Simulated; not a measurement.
## Single-point calculation, with input and output: Ge

The run: single-point calculation of Ge (slab, 2 atoms in the cell). Method and program: DFT, PBE, all-electron LAPW.

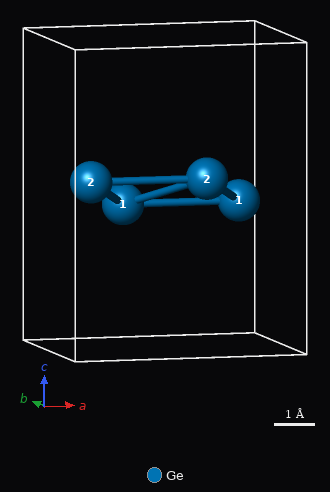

The input geometry (ball-and-stick view of the 2 × 1 repeat of the cell, with the vacuum cut short, seen slightly off an axis; atoms are numbered from 1 in the order of the input). An atom can appear more than once, as a periodic image.

## Input file
```yaml
crystal:
  lattice:
    - [3.0097434128, 0.0, 0.0]
    - [0.0, 4.9288928706, 0.0]
    - [0.0, 0.0, 16.8688]
  atoms:
    - { symbol: Ge, position: [0.75, 0.75, 0.4742471877] }
    - { symbol: Ge, position: [0.25, 0.25, 0.5257528123] }
kpoints:
  mp_grid: { grid: [11, 7, 1] }
scf:
  occupations: { method: fermi_dirac, width: 0.1 }
  max_iter: 75
hamiltonian:
  xc: pbe
  pseudopotentials: { kind: all_electron, lapw: { basis_error: 0.001 } }
output:
  forces: true
  stress: true
  eigenvalues: true
  populations: true
efield:
  Axis: 3
  amplitude: 0
  dipole_correction: true
```

Machine: 1 thread of Intel Xeon (Granite Rapids), 32 GiB of memory available, shared host.

Launch command:
```bash
dft run input.yaml --threads 1 --pin off --max-ram 3584MiB --backend cpu --events-out ev --progress --plain --runs-dir out
```

## Log
```
Error: YAML parse error: error: line 23 column 3: unknown field `Axis`, expected one of axis, amplitude, dipole_correction, ramp_position, ramp_width
  --> <input>:23:3
   |
21 |   populations: true
22 | efield:
23 |   Axis: 3
   |   ^ unknown field `Axis`, expected one of axis, amplitude, dipole_correction, ramp_position, ramp_width
24 |   amplitude: 0
25 |   dipole_correction: true
   |
```

## Outcome

- outcome: refused by the program

This input holds a deliberate fault: a misspelt key (`efield.axis`). The program refused the input: “YAML parse error: error: line 23 column 3: unknown field `Axis`, expected one of axis, amplitude, dipole_correction, ramp_position, ramp_width --> <input>:23:3 | 21 | populations: true 22 | efield: 23 | Axis: 3 | ^ unknown field `Axis`, expected one of axis, amplitude, dipole_correction, ramp_position, ramp_width 24 | …”

The run behind this (2 atoms in its input) lasted 0.02 s of wall time on one thread of Intel Xeon 6975P-C (Granite Rapids). The machine was shared with other jobs. The program was a development build.
